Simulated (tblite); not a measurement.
# Geometry relaxation of C4H14NPSi (part 1 of 3)

The run: geometry relaxation of C4H14NPSi. Method and program: GFN2-xTB geometry optimisation, gas phase (tblite 0.8.0).

It belongs to a series of runs on one base structure; here: H on N replaced by nPr.

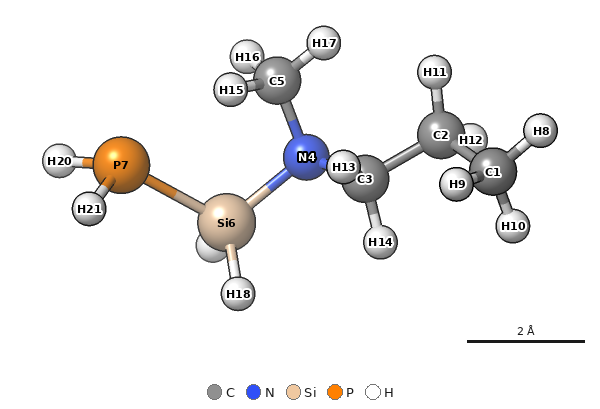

Figure 1. The starting structure (ball-and-stick view, seen at a tilt; atoms are numbered from 1 in the order of the input). Bond lengths as drawn: C–C 1.51 to 1.52 Å, C–H 1.08 to 1.14 Å, C–N 1.40 to 1.46 Å, H–P 1.45 to 1.46 Å, H–Si 1.45 to 1.48 Å, N–Si 1.78 Å and P–Si 2.20 Å.

**Input file**
```
{"job": {"kind": "relax", "xc": "GFN2-xTB", "basis": "xTB"}, "charge": 0, "multiplicity": 1}
C     -3.040300     0.800500     0.088900
C     -2.057500    -0.355700     0.226100
C     -0.719800     0.198500    -0.209800
N      0.378300    -0.670300    -0.191800
C      0.725800    -0.988400     1.185500
Si     1.833900    -0.101700    -1.038200
P      3.439200     0.222000     0.438100
H     -3.940100     0.619600     0.722900
H     -2.529800     1.724600     0.419800
H     -3.245700     0.869200    -0.979300
H     -2.059700    -0.674300     1.296300
H     -2.409400    -1.202800    -0.405600
H     -0.516700     1.035000     0.535100
H     -0.889000     0.672300    -1.214600
H      1.418000    -0.185900     1.534500
H      1.335200    -1.936300     1.159400
H     -0.161700    -1.095200     1.797300
H      1.624200     1.151300    -1.746200
H      2.296200    -1.090800    -2.036400
H      4.625600    -0.581500     0.156900
H      3.884300     1.606800     0.415500
```

The first line tells a small driver script what to run in tblite; the rest is the geometry in Å.

Launch command:
```bash
OMP_NUM_THREADS=1 python <driver script> task.json out
```

**Output**
```
step      E/eV     max force
  0    -621.62303    2.182
  1    -621.91265    1.286
  2    -622.08705    0.887
  3    -622.22089    1.103
  4    -622.35768    0.868
  5    -622.42178    0.556
  6    -622.45641    0.484
  7    -622.49189    0.581
  8    -622.51827    0.580
  9    -622.56107    0.481
 10    -622.60249    0.433
 11    -622.64675    0.474
 12    -622.68793    0.481
 13    -622.71794    0.344
 14    -622.73604    0.263
 15    -622.74889    0.256
 16    -622.75737    0.237
 17    -622.76319    0.168
 18    -622.76764    0.137
 19    -622.77170    0.150
 20    -622.77631    0.196
 21    -622.78160    0.177
 22    -622.78758    0.193
 23    -622.79466    0.232
 24    -622.80279    0.225
 25    -622.81047    0.231
 26    -622.81649    0.137
 27    -622.82163    0.136
 28    -622.82743    0.180
 29    -622.83481    0.265
 30    -622.84262    0.227
 31    -622.84897    0.203
 32    -622.85422    0.159
 33    -622.85870    0.300
 34    -622.86493    0.357
 35    -622.87169    0.259
 36    -622.88075    0.189
 37    -622.88429    0.170
 38    -622.89228    0.196
 39    -622.89728    0.161
 40    -622.90043    0.143
 41    -622.90339    0.113
 42    -622.90661    0.133
 43    -622.90969    0.120
 44    -622.91276    0.106
 45    -622.91543    0.102
 46    -622.91795    0.116
 47    -622.92065    0.127
 48    -622.92322    0.155
 49    -622.92614    0.127
 50    -622.92895    0.120
 51    -622.93282    0.125
 52    -622.93575    0.144
 53    -622.94122    0.172
 54    -622.94576    0.143
 55    -622.94994    0.151
 56    -622.95308    0.128
 57    -622.95517    0.224
 58    -622.95839    0.127
 59    -622.96095    0.134
 60    -622.96450    0.150
 61    -622.96626    0.111
 62    -622.96908    0.107
 63    -622.97113    0.132
 64    -622.97396    0.155
 65    -622.97767    0.150
 66    -622.98096    0.124
 67    -622.98396    0.256
 68    -622.98685    0.126
 69    -622.99014    0.086
 70    -622.99188    0.097
 71    -622.99483    0.137
 72    -622.99762    0.139
 73    -623.00131    0.122
 74    -623.00531    0.126
 75    -623.00926    0.172
 76    -623.01248    0.170
 77    -623.01502    0.139
 78    -623.01699    0.097
 79    -623.01853    0.130
 80    -623.02053    0.096
 81    -623.02293    0.109
 82    -623.02478    0.106
 83    -623.02625    0.098
 84    -623.02760    0.075
 85    -623.02913    0.083
 86    -623.03078    0.100
 87    -623.03257    0.109
 88    -623.03419    0.075
 89    -623.03576    0.085
 90    -623.03764    0.099
 91    -623.04019    0.149
 92    -623.04313    0.158
 93    -623.04615    0.121
 94    -623.04849    0.127
 95    -623.05145    0.155
 96    -623.05500    0.170
 97    -623.05866    0.153
 98    -623.06088    0.116
 99    -623.06242    0.108
100    -623.06401    0.097
101    -623.06763    0.144
102    -623.07183    0.142
103    -623.07571    0.130
104    -623.07788    0.151
105    -623.07991    0.184
106    -623.08213    0.116
107    -623.08543    0.115
108    -623.08724    0.079
109    -623.08888    0.091
110    -623.09001    0.078
111    -623.09108    0.075
112    -623.09213    0.059
113    -623.09295    0.057
114    -623.09355    0.058
115    -623.09401    0.066
116    -623.09455    0.066
117    -623.09513    0.060
118    -623.09582    0.049
119    -623.09653    0.051
120    -623.09738    0.072
121    -623.09812    0.056
122    -623.09869    0.066
123    -623.09920    0.075
124    -623.09971    0.070
125    -623.10036    0.061
126    -623.10101    0.053
127    -623.10165    0.048
128    -623.10226    0.050
129    -623.10277    0.043
130    -623.10316    0.040
131    -623.10345    0.040
132    -623.10372    0.037
133    -623.10398    0.033
134    -623.10430    0.031
135    -623.10455    0.038
136    -623.10480    0.043
137    -623.10501    0.049
138    -623.10523    0.045
139    -623.10549    0.043
140    -623.10585    0.063
141    -623.10626    0.064
142    -623.10664    0.042
143    -623.10695    0.044
144    -623.10723    0.044
145    -623.10750    0.043
146    -623.10775    0.043
147    -623.10799    0.038
148    -623.10825    0.048
149    -623.10854    0.054
150    -623.10887    0.047
151    -623.10923    0.035
152    -623.10964    0.050
153    -623.11008    0.069
154    -623.11055    0.069
155    -623.11096    0.040
156    -623.11126    0.035
157    -623.11151    0.043
158    -623.11177    0.055
159    -623.11211    0.049
160    -623.11244    0.045
161    -623.11276    0.043
162    -623.11306    0.052
163    -623.11334    0.046
164    -623.11358    0.038
165    -623.11378    0.029
166    -623.11395    0.047
167    -623.11414    0.055
168    -623.11432    0.040
169    -623.11448    0.025
170    -623.11461    0.023
171    -623.11474    0.030
172    -623.11484    0.028
173    -623.11492    0.017
174    -623.11497    0.018
175    -623.11502    0.018
176    -623.11507    0.016
177    -623.11511    0.015
178    -623.11515    0.018
179    -623.11519    0.018
180    -623.11525    0.019
181    -623.11530    0.019
182    -623.11536    0.016
183    -623.11540    0.018
184    -623.11545    0.015
185    -623.11549    0.012
186    -623.11551    0.011
187    -623.11554    0.013
188    -623.11558    0.013
189    -623.11560    0.010
```

**Trajectory as extended XYZ (Å, eV, eV/Å), 23 of the 190 frames kept, from step=0 to step=189**
```
21
Properties=species:S:1:pos:R:3:forces:R:3 step=0 energy=-621.62303
C    -3.0403    0.8005    0.0889   -0.1780  -0.0190   0.3960
C    -2.0575   -0.3557    0.2261   -0.7650  -0.6810   0.5420
C    -0.7198    0.1985   -0.2098   -0.8510   2.0060   0.1070
N     0.3783   -0.6703   -0.1918    1.8820  -0.5220  -0.3950
C     0.7258   -0.9884    1.1855    1.1630  -0.6430  -0.3700
Si    1.8339   -0.1017   -1.0382   -0.1680  -0.5310  -1.0210
P     3.4392    0.2220    0.4381    1.2720   0.1900   1.4760
H    -3.9401    0.6196    0.7229    0.5450   0.2970  -0.8320
H    -2.5298    1.7246    0.4198   -0.5740  -0.3630  -0.1090
H    -3.2457    0.8692   -0.9793   -0.5250   0.3580   0.2920
H    -2.0597   -0.6743    1.2963    0.1600   0.0080  -0.7850
H    -2.4094   -1.2028   -0.4056    0.4340   0.4030   0.4670
H    -0.5167    1.0350    0.5351   -0.1500  -0.2140  -0.7010
H    -0.8890    0.6723   -1.2146    0.4420  -0.4640   0.6700
H     1.4180   -0.1859    1.5345   -0.7490  -0.5180   0.6710
H     1.3352   -1.9363    1.1594   -0.6810   0.7440   0.2790
H    -0.1617   -1.0952    1.7973    0.2080  -0.1120   0.0650
H     1.6242    1.1513   -1.7462   -0.1890   0.2060  -0.0300
H     2.2962   -1.0908   -2.0364   -0.2780  -0.0130   0.2850
H     4.6256   -0.5815    0.1569   -0.9720   1.1830  -0.3750
H     3.8843    1.6068    0.4155   -0.0260  -1.3150  -0.6300
21
Properties=species:S:1:pos:R:3:forces:R:3 step=9 energy=-622.56107
C    -3.0807    0.7980    0.0846    0.0860  -0.1210  -0.0350
C    -2.0449   -0.3358    0.2210   -0.0460   0.2080  -0.0530
C    -0.6866    0.2672   -0.2013   -0.1120  -0.1150   0.1170
N     0.4838   -0.6074   -0.1485   -0.1730   0.1790   0.0240
C     0.7608   -1.0331    1.2138   -0.1330   0.0550  -0.1190
Si    1.9139   -0.0926   -1.0105   -0.3320  -0.1160  -0.2940
P     3.4461    0.2003    0.6000    0.4520   0.1150   0.1170
H    -3.9911    0.6084    0.6606    0.2290  -0.0710  -0.1460
H    -2.6308    1.7305    0.4438   -0.2350  -0.1900  -0.0250
H    -3.3550    0.9401   -0.9646    0.0450  -0.0280   0.2150
H    -2.0246   -0.6813    1.2627    0.0190   0.1510  -0.2120
H    -2.3184   -1.1985   -0.3998    0.1290   0.2520   0.0510
H    -0.5112    1.1212    0.4744   -0.0330   0.0700  -0.1700
H    -0.8095    0.6392   -1.2263    0.1990  -0.0800   0.2070
H     1.3370   -0.2541    1.7432   -0.2170  -0.2640   0.2110
H     1.3456   -1.9582    1.1874   -0.1020   0.1680   0.0970
H    -0.1792   -1.1920    1.7410    0.2100  -0.1980   0.0130
H     1.6259    1.1532   -1.7396    0.0980  -0.0520   0.0670
H     2.2598   -1.1375   -1.9926   -0.0120   0.0540   0.1900
H     4.5259   -0.3835   -0.0147    0.0350  -0.2280  -0.1730
H     3.9246    1.4328    0.2195   -0.1060   0.2100  -0.0800
21
Properties=species:S:1:pos:R:3:forces:R:3 step=17 energy=-622.76319
C    -3.1169    0.7874    0.0662    0.0180  -0.0350   0.0130
C    -2.0101   -0.2607    0.1926   -0.0070   0.0590  -0.0030
C    -0.6599    0.3529   -0.1824   -0.0110  -0.0310   0.0150
N     0.4898   -0.5251   -0.0331    0.0470   0.1120   0.0420
C     0.7098   -1.0822    1.2877   -0.0090  -0.0150   0.0070
Si    1.9114   -0.0967   -0.9254   -0.0600  -0.0560  -0.1470
P     3.5814    0.2311    0.5419    0.0440  -0.0030  -0.0230
H    -4.0019    0.4711    0.6152   -0.0090  -0.0160  -0.0980
H    -2.7762    1.7305    0.4942   -0.0730  -0.0430  -0.0340
H    -3.3942    0.9602   -0.9732    0.0780  -0.0170   0.0780
H    -1.9896   -0.6023    1.2298    0.0050  -0.0070  -0.0730
H    -2.2113   -1.1197   -0.4527   -0.0080   0.0490   0.0980
H    -0.5287    1.2770    0.4026    0.0080  -0.0460   0.0280
H    -0.6850    0.6225   -1.2398   -0.0750   0.0960   0.0420
H     1.1851   -0.3792    1.9858   -0.0600   0.0830  -0.0550
H     1.3652   -1.9465    1.1948    0.0480  -0.0270  -0.0190
H    -0.2245   -1.4171    1.7287   -0.0490  -0.0450  -0.0320
H     1.6964    1.1303   -1.7093   -0.0150  -0.0690   0.0510
H     2.2298   -1.1839   -1.8658   -0.0470  -0.0130   0.0870
H     4.5157   -0.4137   -0.2458    0.0600   0.0850   0.0100
H     3.9046    1.4812    0.0424    0.1140  -0.0620   0.0130
21
Properties=species:S:1:pos:R:3:forces:R:3 step=26 energy=-622.81649
C    -3.1430    0.7700    0.0535    0.0040  -0.0450  -0.0340
C    -1.9973   -0.2245    0.2138    0.0150   0.0450   0.0140
C    -0.6612    0.4263   -0.1405    0.0380  -0.0450   0.0170
N     0.4846   -0.4558    0.0045    0.0860   0.0400  -0.0290
C     0.6686   -1.0858    1.2948    0.0280  -0.0310  -0.0070
Si    1.9123   -0.1332   -0.9108    0.0690   0.0350  -0.1130
P     3.6764    0.2198    0.4583    0.0840  -0.0130   0.0480
H    -4.0472    0.3614    0.4990   -0.0380   0.0530  -0.0650
H    -2.9154    1.7194    0.5394    0.0010  -0.1220  -0.0030
H    -3.3244    0.9607   -1.0024   -0.0330   0.0500   0.0420
H    -1.9633   -0.5721    1.2470   -0.1020   0.0400  -0.0040
H    -2.1745   -1.0882   -0.4341    0.0880   0.0420   0.0890
H    -0.5378    1.3397    0.4633   -0.0300  -0.0800   0.0720
H    -0.6913    0.7280   -1.1898    0.0060   0.0290   0.0380
H     1.0296   -0.3881    2.0611   -0.0960   0.0470  -0.0080
H     1.4075   -1.8770    1.1930    0.1290  -0.0080  -0.0360
H    -0.2491   -1.5567    1.6388   -0.0560   0.0450   0.0160
H     1.6890    1.0829   -1.6997    0.0000  -0.0760  -0.0800
H     2.1715   -1.3079   -1.7647   -0.0140   0.0880   0.0570
H     4.6243   -0.3728   -0.3539   -0.0650  -0.0890  -0.0230
H     4.0317    1.4708   -0.0165   -0.1140  -0.0030   0.0100
21
Properties=species:S:1:pos:R:3:forces:R:3 step=34 energy=-622.86493
C    -3.1690    0.7420    0.0204    0.0410  -0.0120  -0.0630
C    -1.9859   -0.2007    0.2402   -0.0580   0.0310   0.0410
C    -0.6508    0.4844   -0.0719   -0.0500   0.0140   0.0410
N     0.5056   -0.3815    0.0341   -0.0010  -0.0280  -0.1410
C     0.6530   -1.0799    1.2857   -0.0110   0.0620   0.0200
Si    1.9347   -0.1354   -0.8917   -0.0090  -0.0630  -0.3510
P     3.7636    0.1824    0.4004    0.0200   0.0160  -0.0160
H    -4.1017    0.2781    0.3424    0.1190  -0.0170  -0.0100
H    -3.0302    1.6585    0.5942   -0.0070  -0.0600  -0.0510
H    -3.2715    1.0039   -1.0298    0.0480   0.0320  -0.0160
H    -2.0095   -0.5053    1.2865    0.0530  -0.0670   0.0210
H    -2.0816   -1.0930   -0.3834   -0.0360   0.0550   0.0260
H    -0.5385    1.3478    0.5966   -0.0460   0.0950   0.0720
H    -0.6835    0.8490   -1.0996    0.0200   0.0530   0.0160
H     0.8418   -0.3843    2.1076    0.0310   0.0270   0.1520
H     1.4899   -1.7673    1.2028    0.0770  -0.0270   0.0790
H    -0.2402   -1.6546    1.5115   -0.0720  -0.1220   0.0350
H     1.6899    1.0000   -1.7932    0.0390  -0.0870   0.0460
H     2.1387   -1.3804   -1.6681    0.0340   0.1270   0.0590
H     4.6733   -0.4043   -0.4721   -0.1620   0.0630   0.0260
H     4.0630    1.4573   -0.0583   -0.0280  -0.0930   0.0130
21
Properties=species:S:1:pos:R:3:forces:R:3 step=43 energy=-622.90969
C    -3.1657    0.7218   -0.0242    0.0280  -0.0270   0.0000
C    -1.9639   -0.1677    0.2711    0.0450  -0.0090  -0.0070
C    -0.6396    0.5589    0.0142    0.0300  -0.0020   0.0060
N     0.5172   -0.3127    0.0792    0.0370   0.0760  -0.0180
C     0.6387   -1.0730    1.3034    0.0220   0.0990   0.0040
Si    1.9082   -0.1617   -0.9237   -0.0010  -0.0710  -0.0700
P     3.7623    0.1440    0.3287    0.0490  -0.0290   0.0050
H    -4.0828    0.1695    0.1710   -0.0150   0.0610  -0.0340
H    -3.1523    1.6037    0.6138    0.0020  -0.0110  -0.0350
H    -3.1660    1.0462   -1.0631   -0.0030  -0.0190   0.0330
H    -2.0124   -0.4711    1.3185   -0.0020  -0.0380  -0.0270
H    -2.0054   -1.0662   -0.3488    0.0120   0.0290  -0.0140
H    -0.5520    1.3790    0.7442    0.0420  -0.0260   0.0200
H    -0.6645    1.0042   -0.9830    0.0280  -0.0380   0.0310
H     0.6447   -0.4199    2.1837   -0.0550   0.0260  -0.0120
H     1.5769   -1.6241    1.2911   -0.0120  -0.0400   0.0090
H    -0.1850   -1.7830    1.3964    0.0520  -0.0440   0.0200
H     1.7071    0.9154   -1.8973   -0.0760  -0.0420   0.0590
H     2.1449   -1.4481   -1.6128   -0.0970   0.0700  -0.0040
H     4.6169   -0.4191   -0.6052   -0.0460   0.0130   0.0370
H     4.0639    1.4208   -0.1030   -0.0410   0.0220  -0.0040
```

Run time: the GFN2-xTB geometry optimisation behind this (21 atoms in its input) took 1.4 s of wall time on one thread of Arm Neoverse V2, with a peak memory of 0.18 GiB. The host was shared, so the time is rough.
